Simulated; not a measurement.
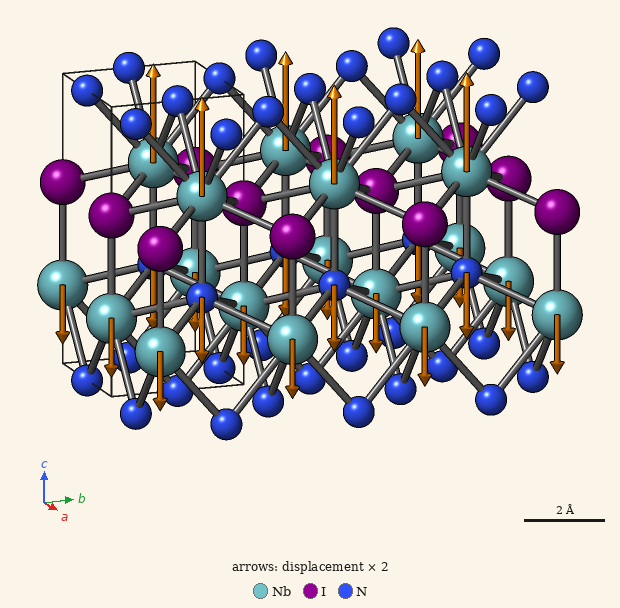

This is a relaxation of crystalline Nb$_{2}$IN$_{3}$ (a generated structure, set up in P4mm) (coarse preliminary run). The starting structure is drawn; orange arrows show the displacements (the part carried along by the change of the cell is left out), magnified 2 times.

A ball-and-stick model of the cell of the calculation, repeated 2 × 3 × 1 with one cell outlined, seen slightly off an axis.

The calculation used DFT PBE, scalar-relativistic, plane waves, PAW. (plane-wave cutoff 420 eV; k-point mesh 6 × 6 × 2; occupations gaussian; smearing width 0.1 eV; collinear spin; cell and atoms relaxed; force threshold 0.04 eV/Å; at most 70 steps)

**Atoms of which element are displaced furthest, and by how much?**

Niobium: up to 1.30 Å, against 0.87 Å for nitrogen.

**What did the optimiser do to the structure, and how much energy did it gain?**

A Nb atom moves most relative to the cell: 1.30 Å along +c. Largest moves by element: Nb 1.30 Å, N 0.87 Å, I 0.15 Å. Cell: a = b 3.570 → 3.428 Å (−4.0 %), c 7.580 → 8.071 Å (+6.5 %). Volume −1.8 %. Some distances before and after: N–Nb 2.651 → 5.000 Å, I–Nb 2.690 → 3.796 Å, N–Nb 2.716 → 1.975 Å, N–Nb 2.725 → 2.153 Å. Near contacts open: N–Nb (2.65 → 5.00 Å). Among the angles between lasting bonds that change: Nb–I–Nb 145.5° → 101.2°, Nb–N–Nb 82.2° → 120.4°, Nb–N–Nb 81.8° → 105.6°. The space group stays P4mm (No. 99). Over 14 accepted moves (16 points after the start) the energy falls by 1607 meV per atom. Largest force component: 5.2 eV/Å at the start, 0.0027 eV/Å at the end. Pressure: −17.22 GPa at the start and 0.06 GPa at the end. The line search rejected the trial step at point 14 of the run, counted from 0. The SCF was repeated once at an unchanged geometry on a basis and grid sized afresh for the cell, which shifted the energy by 0.8 meV per atom at most. The run may lie on a higher electronic state than the lowest, so the end point isn't shown to be the ground-state structure.

The PBE cell relaxation behind this (6 atoms in its input) took 6.6 min on one thread of Arm Neoverse V1, with a peak memory of 0.41 GiB. The command was `dft run input.yaml --threads 1 --pin off --max-ram 2560MiB --backend cpu --events-out ev --progress --plain --runs-dir out`. The host was shared, so the time is rough. The program was a development build.
